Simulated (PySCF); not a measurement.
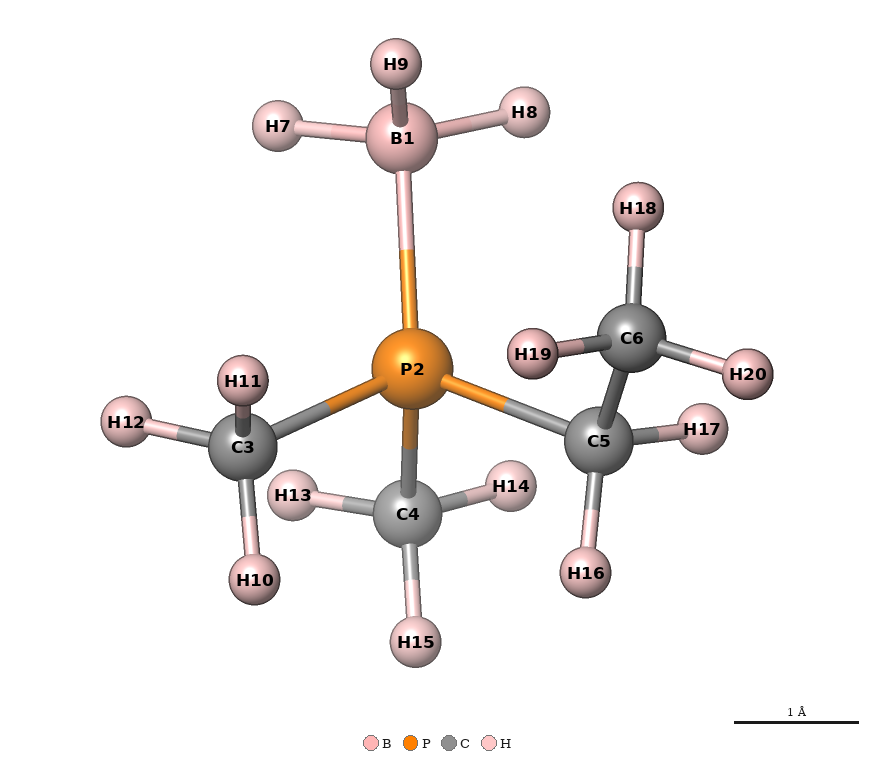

Orthographic view. Depth is shown by fading: the farther an atom, the more it takes the colour of the background. Computed geometry: GFN2-xTB optimisation. No frequency run is at hand to confirm it as a minimum.

Write a MOL file (V2000) with the atoms in numerical order, bonds sorted by atom number with the orders drawn, and coordinates in the frame of the picture: x right, y up, z towards the viewer, origin at the mean position.

```
C4H14BP
                    3D

 20 19  0  0  0  0  0  0  0  0999 V2000
   -0.3700    1.9100   -0.8700 B   0  0  0  0  0  0  0  0  0  0  0  0
   -0.2800    0.0500   -0.4000 P   0  0  0  0  0  0  0  0  0  0  0  0
   -1.6500   -0.5900    0.6500 C   0  0  0  0  0  0  0  0  0  0  0  0
   -0.3200   -1.1200   -1.8100 C   0  0  0  0  0  0  0  0  0  0  0  0
    1.2300   -0.5400    0.5000 C   0  0  0  0  0  0  0  0  0  0  0  0
    1.4900    0.3000    1.7500 C   0  0  0  0  0  0  0  0  0  0  0  0
   -1.3700    2.0100   -1.5100 H   0  0  0  0  0  0  0  0  0  0  0  0
    0.6200    2.1200   -1.5000 H   0  0  0  0  0  0  0  0  0  0  0  0
   -0.4100    2.5100    0.1600 H   0  0  0  0  0  0  0  0  0  0  0  0
   -1.5600   -1.6500    0.8400 H   0  0  0  0  0  0  0  0  0  0  0  0
   -1.6500   -0.0500    1.6000 H   0  0  0  0  0  0  0  0  0  0  0  0
   -2.5900   -0.3800    0.1500 H   0  0  0  0  0  0  0  0  0  0  0  0
   -1.2500   -0.9800   -2.3600 H   0  0  0  0  0  0  0  0  0  0  0  0
    0.5100   -0.9000   -2.4700 H   0  0  0  0  0  0  0  0  0  0  0  0
   -0.2500   -2.1600   -1.4800 H   0  0  0  0  0  0  0  0  0  0  0  0
    1.1200   -1.6000    0.7600 H   0  0  0  0  0  0  0  0  0  0  0  0
    2.0600   -0.4400   -0.1900 H   0  0  0  0  0  0  0  0  0  0  0  0
    1.5400    1.3500    1.4800 H   0  0  0  0  0  0  0  0  0  0  0  0
    0.6900    0.1700    2.4800 H   0  0  0  0  0  0  0  0  0  0  0  0
    2.4300    0.0000    2.2200 H   0  0  0  0  0  0  0  0  0  0  0  0
  1  2  1  0
  1  7  1  0
  1  8  1  0
  1  9  1  0
  2  3  1  0
  2  4  1  0
  2  5  1  0
  3 10  1  0
  3 11  1  0
  3 12  1  0
  4 13  1  0
  4 14  1  0
  4 15  1  0
  5  6  1  0
  5 16  1  0
  5 17  1  0
  6 18  1  0
  6 19  1  0
  6 20  1  0
M  CHG  2   1  -1   2   1
M  END
```

Timing: the TDDFT CAM-B3LYP/def2-SVPD run behind this (20 atoms in its input) needed 2.1 min (wall time) on one thread of Arm Neoverse N1, with a peak memory of 1.1 GiB. The host was shared, so the time is rough.
